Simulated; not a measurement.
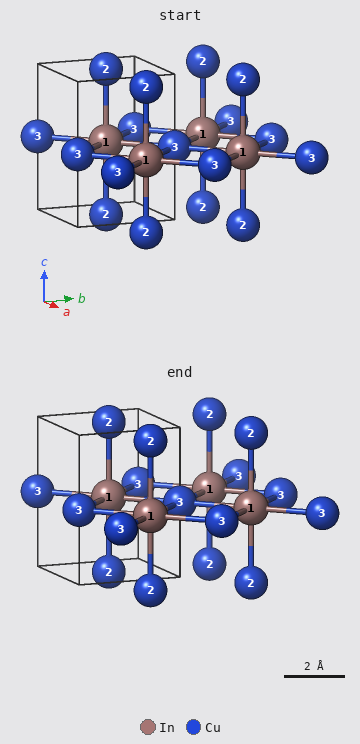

The structure of crystalline InCu2 (a generated structure, set up in P4/mmm) (coarse preliminary run) before (top) and after (bottom) a relaxation, at one scale.

The picture is a ball-and-stick view of the cell of the calculation, repeated 2 × 2 × 1 with one cell outlined, seen slightly off an axis.

Level of theory: DFT PBE, scalar-relativistic, plane waves, PAW. Set-up: plane-wave cutoff 420 eV; k-point mesh 6 × 6 × 4; occupations gaussian; smearing width 0.1 eV; no spin polarisation; cell and atoms relaxed; force threshold 0.04 eV/Å; at most 70 steps.

Q: What changed between the two?

A: After 2 accepted moves (3 points after the start) the energy has fallen by 0.143 eV per cell of the calculation. All forces vanish by symmetry, so only the cell relaxes. Pressure: 7.11 GPa at the start and 0.27 GPa at the end. At 1 point the geometry stayed and the basis and grid were re-selected for the new cell (energy shift of 2.5 meV per cell of the calculation at most each time). No atom moves by more than 0.005 Å relative to the cell. The drawn cell changes as follows: a = b 3.497 → 3.635 Å (+3.9 %), c 4.937 → 5.080 Å (+2.9 %); the volume changes by +11.2 %. Some distances before and after: In1–Cu3 2.473 → 2.570 Å, In1–Cu2 2.469 → 2.540 Å. The space group stays P4/mmm (No. 123).

Time and hardware: the PBE cell relaxation behind this (3 atoms in its input) took 25 s (wall time) on one thread of Intel Xeon at 2.7 GHz, with a peak memory of 0.4 GiB. Command: `dft run input.yaml --threads 1 --pin off --max-ram 2560MiB --backend cpu --events-out ev --progress --plain --runs-dir out`. The host was shared, and the program was a development build.
